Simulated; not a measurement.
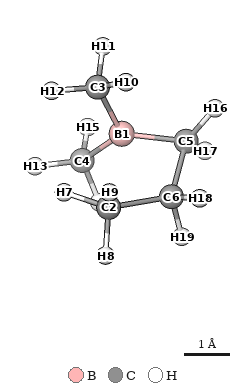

C5H13B (started from a transition state, displaced along its imaginary mode), before the relaxation. Style: ball-and-stick. Shown from a free direction.

These are results of RKS PBE0-D4/def2-TZVP, not measurements.

The input:
```yaml
crystal:
  periodic: [false, false, false]
  atoms:
    - {symbol: B, position_ang: [-0.279175, -0.534646, 0.219732]}
    - {symbol: C, position_ang: [0.552743, 1.472768, -0.110710]}
    - {symbol: C, position_ang: [-1.675243, 0.060118, 0.679656]}
    - {symbol: C, position_ang: [0.841072, -1.011126, 1.242913]}
    - {symbol: C, position_ang: [-0.151209, -0.961630, -1.180445]}
    - {symbol: C, position_ang: [0.572426, 0.411567, -1.277450]}
    - {symbol: H, position_ang: [0.468151, 1.295974, 1.000282]}
    - {symbol: H, position_ang: [1.547484, 1.906584, -0.214112]}
    - {symbol: H, position_ang: [-0.232059, 2.206504, -0.311886]}
    - {symbol: H, position_ang: [-2.215800, 0.582499, -0.120334]}
    - {symbol: H, position_ang: [-2.223682, -0.869786, 0.857663]}
    - {symbol: H, position_ang: [-1.704855, 0.668074, 1.582627]}
    - {symbol: H, position_ang: [0.908605, -0.477061, 2.192812]}
    - {symbol: H, position_ang: [1.850470, -1.068528, 0.810951]}
    - {symbol: H, position_ang: [0.531949, -2.040093, 1.438766]}
    - {symbol: H, position_ang: [-1.068488, -1.050367, -1.791472]}
    - {symbol: H, position_ang: [0.489208, -1.845757, -1.390641]}
    - {symbol: H, position_ang: [0.148011, 1.027216, -2.109992]}
    - {symbol: H, position_ang: [1.640191, 0.227589, -1.518259]}
basis:
  gaussian: {orbitals: def2-TZVP}
hamiltonian: {xc: pbe0, dispersion: d4}
relax: {f_tol: 0.005, max_steps: 200}
```

Launched with:
```bash
dft run in.yaml --threads 4 --pin off --events-out ev --progress --plain --max-ram 63488MiB --backend cuda --devices 0, --max-vram 37GiB
```

What does the optimiser find from here?

The largest move after the best rigid fit is that of H12, 2.30 Å. Largest moves by element: H 2.30 Å, C 1.03 Å, B 0.41 Å. Some distances before and after: B1–C2 2.198 → 3.266 Å, B1–C6 1.965 → 2.667 Å, B1–C5 1.469 → 1.572 Å, C2–C6 1.577 → 1.520 Å. Bond angles that change, for instance: B1–C5–C6 81.0° → 119.0°, C6–C2–H7 128.6° → 111.2°, B1–C5–H17 117.5° → 102.7°. Among other motions, groups turn about B1–C3 by about 65°, C5–C6 by about 60°, C2–C6 by about 35°. After 44 accepted moves (48 points after the start) the energy has fallen by 139.0 kJ/mol. The largest force component goes from 2.8 to 0.0046 eV/Å. The line search rejected the trial steps at points 8, 15, 24, 31 of the run, counted from 0. The run took about 40 s of wall time on a shared GPU.

Final geometry:

```xyz
19

B    -0.5582   -0.6387    0.5076
C     1.0919    1.8333   -0.8466
C    -2.0285   -0.8511    1.0110
C     0.6293   -0.8935    1.5008
C    -0.3254   -0.2514   -0.9984
C     0.9842    0.4193   -1.3935
H     1.0312    1.8413    0.2458
H     2.0341    2.3083   -1.1301
H     0.2773    2.4591   -1.2231
H    -2.3445    0.1155    1.4328
H    -2.7468   -1.0869    0.2214
H    -2.1260   -1.5777    1.8222
H     0.3689   -0.6808    2.5415
H     1.5691   -0.3951    1.2559
H     0.8302   -1.9753    1.4653
H    -1.1787    0.3261   -1.3786
H    -0.4182   -1.2231   -1.5160
H     1.0807    0.4484   -2.4842
H     1.8291   -0.1776   -1.0338
```

After the run, drawn alike:

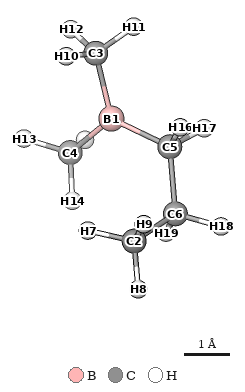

Hardware: one NVIDIA H100 GPU, with 4 threads of AMD EPYC 7R13. The host and GPU were shared with other jobs. The program was a development build.
